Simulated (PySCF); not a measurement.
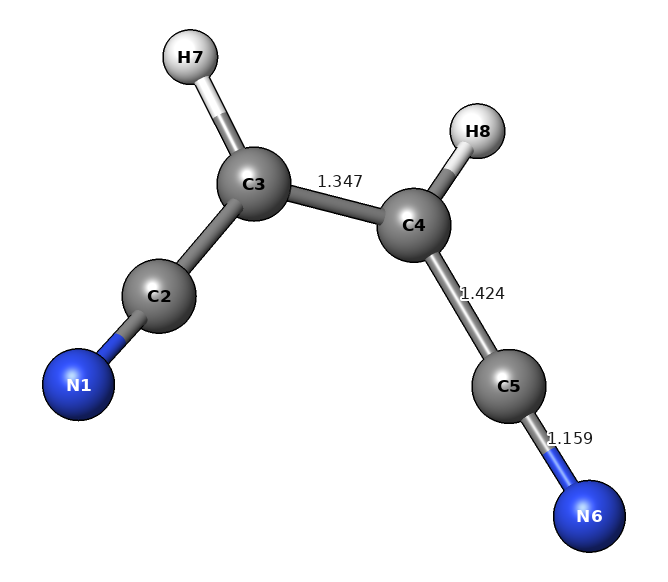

Bond lengths are marked in Å; every bond is drawn as one stick. The geometry was computed by an optimisation with PBE0-D3(BJ)/def2-SVP. No frequency run is at hand to confirm it as a minimum.

> Which of the marked bonds are single, double, triple or aromatic?

C3–C4 double; C4–C5 single; C5–N6 triple.

> Give the structure as SMILES.

N#C/C=C\C#N

Cost: the PBE0-D3(BJ)/def2-SVP geometry optimisation behind this (8 atoms in its input) took 8.1 s on one thread (processor not recorded).
